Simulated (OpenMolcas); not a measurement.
**NO2F (nitryl fluoride), step by step**

Wanted: a single-point energy (singlet NO2F, HF/6-31G), then the energy (singlet NO2F, CASSCF(2,2)/6-31G), then the energy (singlet NO2F, CASPT2(2,2)/6-31G), then the energy (triplet NO2F, CASPT2(2,2)/6-31G) of FNO2. 

The calculation is run with OpenMolcas 26.06.

## 1. The system as given

NO2F has 4 atoms, charge 0, and is taken as a singlet. SMILES: `O=[N+]([O-])F`. Geometry: relaxed at GFN2-xTB.

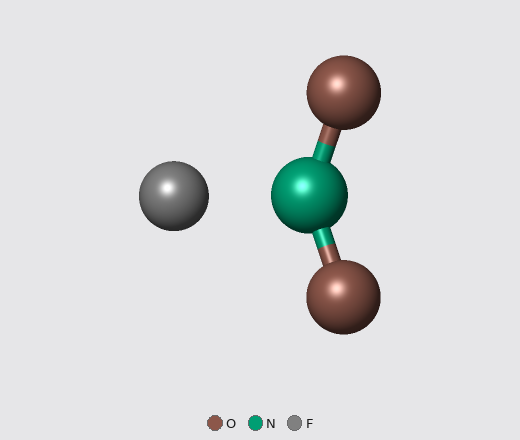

Viewed from a chosen angle; oxygen brown, nitrogen teal, fluorine grey.

## 2. A single-point energy at HF/6-31G (run 1)

Contents of struct.xyz:

```xyz
4

O      0.188740     0.465950     1.115660
N      0.109710    -0.098240     0.122020
O      0.475520    -1.064170    -0.373030
F     -0.773970     0.696460    -0.864650
```

Contents of step1.inp:

```
>>> EXPORT MOLCAS_PRINT=2

&GATEWAY
 Coord=struct.xyz
 Basis=6-31G
 Group=NoSym

&SEWARD

&SCF
 PrOrbitals=0
```

The run is started by

```bash
$ export MOLCAS_MEM=1860
$ pymolcas step1.inp > step1.log
```

Log:

```text
--- Start Module: gateway ---
[...]
--- Stop Module: gateway /rc=_RC_ALL_IS_WELL_ ---
--- Start Module: seward ---
[...]
      Basis functions           36
--- Stop Module: seward /rc=_RC_ALL_IS_WELL_ ---
[...]
--- Start Module: scf ---
[...]
       Convergence after  12 Iterations
[...]
::    Total SCF energy                               -303.2399363959
[...]
      Total spin, S                                     0.0000000000
[...]
      Total electronic charge=   32.000000
      Total            charge=   -0.000000
[...]
      Dipole Moment (debye):
      Origin of the operator (angstrom)=   -0.0391    0.0352   -0.0437
                   X=  5.7551E-01               Y= -5.1604E-01               Z=  6.4095E-01           Total=  1.0042E+00
      Quadrupole Moment (debye*angstrom):
[...]
--- Stop Module: scf /rc=_RC_ALL_IS_WELL_ ---
[...]
```

Run time: 2.6 s. Hardware: 1 thread of Arm Neoverse N1, shared host; peak memory 0.37 GiB.

## 3. The energy at CASSCF(2,2)/6-31G (run 2)

struct.xyz is that of step 2.

Contents of step2.input:

```
* FNO2 CASSCF

&GATEWAY
  COORD
  struct.xyz
  BASIS
  6-31G
  GROUP
  NoSym

&SEWARD

&RASSCF
  FILEORB
  $CurrDir/step1.ScfOrb
  SPIN
  1
  NACTEL
  2 0 0
  INACTIVE
  15
  RAS2
  2
  ORBLISTING
  Nothing
```

The run is started by

```bash
$ export MOLCAS_MEM=1860
$ pymolcas step2.input > step2.log
```

Log:

```text
--- Start Module: gateway ---
[...]
--- Stop Module: gateway /rc=_RC_ALL_IS_WELL_ ---
--- Start Module: seward ---
[...]
      Basis functions           36
--- Stop Module: seward /rc=_RC_ALL_IS_WELL_ ---
[...]
--- Start Module: rasscf ---
[...]
      Number of active orbitals                  2
[...]
      Spin quantum number                      0.0
[...]
      Active orbitals                            2
[...]
      Number of CSFs                             3
[...]
      Number of root(s) required                 1
[...]
      Convergence after 10 iterations
[...]
      printout of CI-coefficients larger than  0.05 for root  1
      energy=    -303.283321
      conf/sym  11     Coeff  Weight
             1  20   0.96893 0.93883
             3  02  -0.24733 0.06117
      Natural orbitals and occupation numbers for root  1
      sym 1:   1.877655   0.122345
      ************************************************************************************************************************
      *                                                    Final results                                                     *
[...]
::    RASSCF root number  1 Total energy:   -303.28332073
[...]
      Total electronic charge=   32.000000
      Total            charge=   -0.000000
[...]
      Dipole Moment (debye):
      Origin of the operator (angstrom)=   -0.0391    0.0352   -0.0437
                   X=  7.3727E-01               Y= -6.6239E-01               Z=  8.2260E-01           Total=  1.2880E+00
      Quadrupole Moment (debye*angstrom):
[...]
--- Stop Module: rasscf /rc=_RC_ALL_IS_WELL_ ---
[...]
```

Run time: 2.9 s. Hardware: 1 thread of Arm Neoverse N1, shared host; peak memory 0.37 GiB.

## 4. The energy at CASPT2(2,2)/6-31G (ipea shift 0.25 Eh, pt2 variant SS) (run 3)

struct.xyz is that of step 3.

Contents of step3.input:

```
* FNO2 CASPT2
&GATEWAY
COORD
struct.xyz
BASIS
6-31G
GROUP
NoSym
&SEWARD
&RASSCF
FILEORB
$CurrDir/step2.RasOrb
SPIN
1
NACTEL
2 0 0
INACTIVE
15
RAS2
2
ORBLISTING
Nothing
&CASPT2
IMAGINARY
0.2
```

The run is started by

```bash
$ export MOLCAS_MEM=1860
$ pymolcas step3.input > step3.log
```

Log:

```text
--- Start Module: gateway ---
[...]
--- Stop Module: gateway /rc=_RC_ALL_IS_WELL_ ---
[...]
      Basis functions           36
[...]
--- Start Module: rasscf ---
[...]
      Number of active orbitals                  2
[...]
      Spin quantum number                      0.0
[...]
      Active orbitals                            2
[...]
      Number of CSFs                             3
[...]
      Number of root(s) required                 1
[...]
      Convergence after  4 iterations
[...]
      printout of CI-coefficients larger than  0.05 for root  1
      energy=    -303.283321
      conf/sym  11     Coeff  Weight
             1  20   0.96893 0.93883
             3  02  -0.24733 0.06117
      Natural orbitals and occupation numbers for root  1
      sym 1:   1.877655   0.122345
      ************************************************************************************************************************
      *                                                    Final results                                                     *
[...]
::    RASSCF root number  1 Total energy:   -303.28332073
[...]
      Total electronic charge=   32.000000
      Total            charge=   -0.000000
[...]
      Dipole Moment (debye):
      Origin of the operator (angstrom)=   -0.0391    0.0352   -0.0437
                   X=  7.3725E-01               Y= -6.6236E-01               Z=  8.2258E-01           Total=  1.2880E+00
      Quadrupole Moment (debye*angstrom):
[...]
--- Stop Module: rasscf /rc=_RC_ALL_IS_WELL_ ---
--- Start Module: caspt2 ---
[...]
      E2 (Variational):          -0.4822442892
      Total energy:            -303.7655650214
[...]
      Reference weight:           0.86457
[...]
::    CASPT2 Root  1     Total energy:   -303.76556502
[...]
--- Stop Module: caspt2 /rc=_RC_ALL_IS_WELL_ ---
[...]
```

Run time: 2.9 s. Hardware: 1 thread of Arm Neoverse N1, shared host; peak memory 0.37 GiB.

## 5. The triplet: the energy at CASPT2(2,2)/6-31G (ipea shift 0.25 Eh, pt2 variant SS) (run 4)

Contents of step4.inp:

```
* FNO2 CASPT2
>>> EXPORT MOLCAS_PRINT=2

&GATEWAY
 Coord
 4
 angstrom
 O        0.188740       0.465950       1.115660
 N        0.109710      -0.098240       0.122020
 O        0.475520      -1.064170      -0.373030
 F       -0.773970       0.696460      -0.864650
 Basis = 6-31G
 Group = NoSym

&SEWARD

&RASSCF
 FileOrb = $CurrDir/step2.RasOrb
 Spin = 3
 Nactel = 2 0 0
 Inactive = 15
 Ras2 = 2
 OrbListing = Nothing

&CASPT2
 Imaginary = 0.2
```

The run is started by

```bash
$ export MOLCAS_MEM=1860
$ pymolcas step4.inp > step4.log
```

Log:

```text
--- Start Module: gateway ---
[...]
--- Stop Module: gateway /rc=_RC_ALL_IS_WELL_ ---
[...]
      Basis functions           36
[...]
--- Start Module: rasscf ---
[...]
      Number of active orbitals                  2
[...]
      Spin quantum number                      1.0
[...]
      Active orbitals                            2
[...]
      Number of CSFs                             1
[...]
      Number of root(s) required                 1
[...]
      Convergence after 12 iterations
[...]
      printout of CI-coefficients larger than  0.05 for root  1
      energy=    -303.140180
      conf/sym  11     Coeff  Weight
             1  uu   1.00000 1.00000
      Natural orbitals and occupation numbers for root  1
      sym 1:   1.000000   1.000000
      ************************************************************************************************************************
      *                                                    Final results                                                     *
[...]
::    RASSCF root number  1 Total energy:   -303.14017997
[...]
      Total electronic charge=   32.000000
      Total            charge=   -0.000000
[...]
      Dipole Moment (debye):
      Origin of the operator (angstrom)=   -0.0391    0.0352   -0.0437
                   X=  1.1358E+00               Y= -1.0232E+00               Z=  1.2698E+00           Total=  1.9873E+00
      Quadrupole Moment (debye*angstrom):
[...]
--- Stop Module: rasscf /rc=_RC_ALL_IS_WELL_ ---
[...]
--- Start Module: caspt2 ---
[...]
      E2 (Variational):          -0.4283044362
      Total energy:            -303.5684844088
[...]
      Reference weight:           0.88268
[...]
::    CASPT2 Root  1     Total energy:   -303.56848441
[...]
--- Stop Module: caspt2 /rc=_RC_ALL_IS_WELL_ ---
[...]
```

Wall time 3.6 s (1 thread of Arm Neoverse N1, shared host); peak memory 0.37 GiB.

## 6. The series

| run | level | active rule | inactive | partner | energy (Eh) | dipole moment (D) of the reference | wall time |
| --- | --- | --- | --- | --- | --- | --- | --- |
| 1 | HF/6-31G | – | – | base | -303.239936 | 1.00 | 2.6 s |
| 2 | CASSCF(2,2)/6-31G | frontier window | 15 | base | -303.283321 | 1.29 | 2.9 s |
| 3 | CASPT2(2,2)/6-31G (ipea shift 0.25 Eh, pt2 variant SS) | frontier window | 15 | base | -303.765565 | 1.29 | 2.9 s |
| 4 | CASPT2(2,2)/6-31G (ipea shift 0.25 Eh, pt2 variant SS) | frontier window | 15 | triplet | -303.568484 | 1.99 | 3.6 s |

## 7. Outcome

| quantity | value |
| --- | --- |
| triplet: total energy | -303.56848 Eh |
| triplet: dipole moment (CASSCF density) | 1.99 D |
| vertical energy of the triplet above the singlet | 5.363 eV |

In words: At this shape the triplet lies 5.36 eV (517 kJ/mol) above the singlet. Below the HF energy at the same shape and in the same basis (6-31G): CASSCF(2,2) -43.4 mEh; CASPT2(2,2) -525.6 mEh. Active-space methods hold only the correlation inside their space unless a perturbation or CI step follows. All runs together took 12 s, the longest 3.6 s.
